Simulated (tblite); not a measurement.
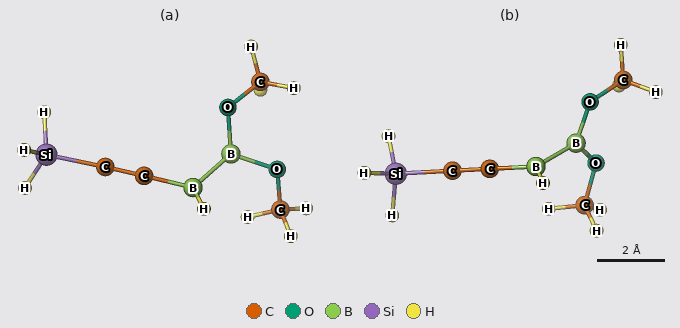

The structure of C4H10B2O2Si before (left) and after (right) a relaxation, at one scale.

The picture is a ball-and-stick view, seen face on.

Method: GFN2-xTB geometry optimisation, gas phase (tblite 0.8.0). 

Q: What changed between the two?

A: The energy falls by 27.9 kcal/mol in 170 geometry steps. An H atom moves most after the best rigid fit: 1.49 Å. By element the largest moves are H 1.49 Å, C 1.14 Å, B 0.99 Å, O 0.87 Å, Si 0.72 Å. Near-neighbour distances that change, for instance: B–O 1.471 → 1.357 Å, B–O 1.484 → 1.374 Å, C–H 1.134 → 1.093 Å, B–B 1.650 → 1.690 Å. Bond angles that change, for instance: B–O–C 112.1° → 123.1°, B–B–H 115.5° → 122.5°, B–B–O 119.3° → 124.6°. Among other motions, groups turn about C–O by about 40°.

Cost: the GFN2-xTB geometry optimisation behind this (19 atoms in its input) took 1.1 s on one thread of Arm Neoverse V2, with a peak memory of 0.18 GiB. The host was shared with other jobs.
